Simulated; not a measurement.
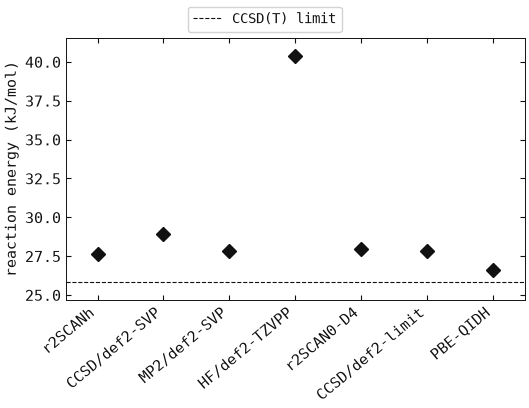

Electronic reaction energy of InH₂Br ([Br][InH2]) + H₂Se ([SeH2]) → InH₃Se ([SeH][InH2]) + HBr (Br) (SMILES in brackets) at several levels (functionals in def2-TZVPP unless a basis is named), isolated molecules at PBE0-D4 triple-zeta geometries, minima by their frequencies, no zero-point or thermal terms. The line is frozen-core CCSD(T) at the basis limit (MP2 extrapolated from triple and quadruple zeta, plus CCSD(T) less MP2 in a smaller set). PBE-QIDH holds a correlation term that converges slowly with the basis, so part of the distance to the limit is basis error. No dispersion term is added to r2SCANh and PBE-QIDH. The distance of CCSD/def2-SVP and MP2/def2-SVP to the limit includes basis error. Core potentials past Kr.

What range do the values span, the line included?

Answer. From 25.8 kJ/mol (CCSD(T) limit) to 40.4 kJ/mol (HF/def2-TZVPP).

Which level comes closest to the line (CCSD(T) limit), and which misses most?

Answer. Closest PBE-QIDH (26.6 kJ/mol), against 25.8 kJ/mol; farthest HF/def2-TZVPP (40.4 kJ/mol).

Known limits of this run: no scalar relativity up to krypton; outer-core shells are correlated without core-valence functions, which makes the correlated values less sure; spin-orbit coupling is left out, and with In it can shift these values.
